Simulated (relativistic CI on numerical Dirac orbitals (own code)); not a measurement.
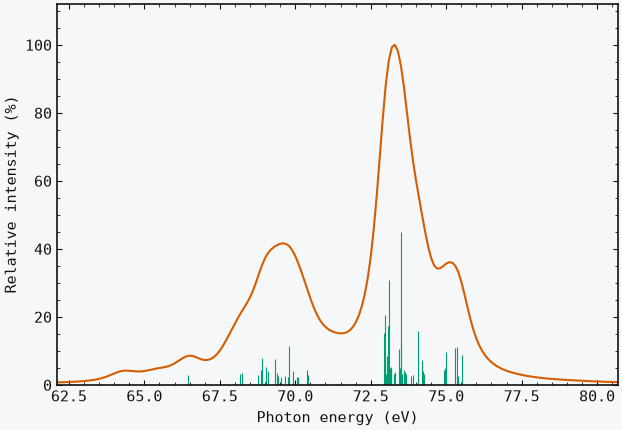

M₂,₃ X-ray absorption of Ni⁴⁺, [Ar] 3d⁶, in a field of D3d symmetry with 10Dq = 16,500, Dσ = −1,120, Dτ = −250 cm⁻¹. Sticks are the strongest transitions, on a scale of their own. Multiplet model: relativistic Dirac–Coulomb–Breit theory, one configuration a step, Slater integrals scaled by 0.8, 300 K, Voigt broadening (Lorentzian 0.8 eV, Gaussian 0.3 eV full widths), computed with a radial Dirac CI code.

What does the spectrum show?

The main maxima lie at 66.5 eV (9), 69.6 eV (42), 73.3 eV (100) and 75.1 eV (36), heights in % of the largest; the centroid is at 72.1 eV. The ground state has S = 2.00.

Note: free-ion energies, so absolute edge positions are off by a few eV from solids; core and valence shell share one n, so the strongest features autoionise and are far broader and can lie several eV off in experiment.
